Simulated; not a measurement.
# Ta (sc type): the cost of one run

Computed with an electronic-structure code (DFT PBE, with the methods named in each step, unless a step's input says otherwise).

This is Ta in the simple cubic structure; at room conditions it is bcc.

### 1 The structure to begin with

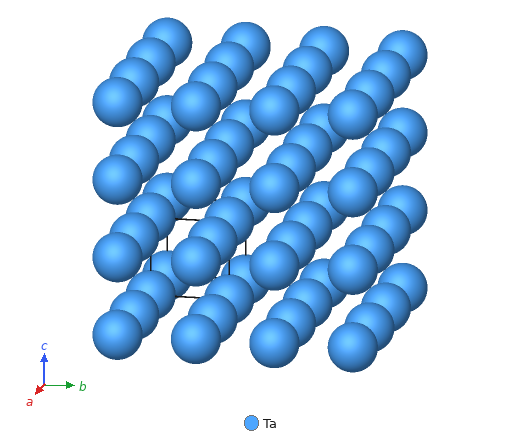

Start, viewed slightly off an axis; tantalum blue. 3×3×3 cells are drawn. Atoms on the faces are drawn again on the opposite ones.

Structure file:

```cif
data_structure
_symmetry_space_group_name_H-M 'P 1'
_symmetry_Int_Tables_number 1
_cell_length_a 2.7449
_cell_length_b 2.7449
_cell_length_c 2.7449
_cell_angle_alpha 90.000
_cell_angle_beta 90.000
_cell_angle_gamma 90.000
_cell_volume 20.68
loop_
_atom_site_label
_atom_site_type_symbol
_atom_site_fract_x
_atom_site_fract_y
_atom_site_fract_z
_atom_site_occupancy
Ta1 Ta 0.00000 0.00000 0.00000 1
```

Whether this phase is the stable one at these pressures isn't tested.

### 2 The reference volume, LAPW

File input.yaml:

```yaml
crystal:
  lattice:
    - [2.744921944, 0.0, 0.0]
    - [0.0, 2.744921944, 0.0]
    - [0.0, 0.0, 2.744921944]
  atoms:
    - { symbol: Ta, position: [0.0, 0.0, 0.0] }
kpoints:
  mp_grid: { grid: [14, 14, 14] }
  band_path:
    path:
      - [0.0, 0.0, 0.0]
      - [0.0, 0.5, 0.0]
      - [0.5, 0.5, 0.0]
      - [0.0, 0.0, 0.0]
      - [0.5, 0.5, 0.5]
      - [0.0, 0.5, 0.0]
      - [0.5, 0.5, 0.5]
      - [0.5, 0.5, 0.0]
    npoints: 14
scf:
  occupations: { method: fermi_dirac, width: 0.08 }
hamiltonian:
  xc: pbe
  pseudopotentials: { kind: all_electron, lapw: { basis_error: 0.001 } }
output:
  forces: true
  stress: true
  eigenvalues: true
  populations: true
  dos: { projected: true, de: 0.2, e_range: [-14, 8] }
```

Command:

```
> dft run input.yaml --threads 1 --pin off --max-ram 2048MiB --backend cpu --events-out ev --progress --plain --runs-dir out
```

Q: Estimate wall time and peak memory on 1 thread of Intel Xeon Platinum 8488C (Sapphire Rapids), shared host.

About 12 s, with a peak of 0.39 GiB.
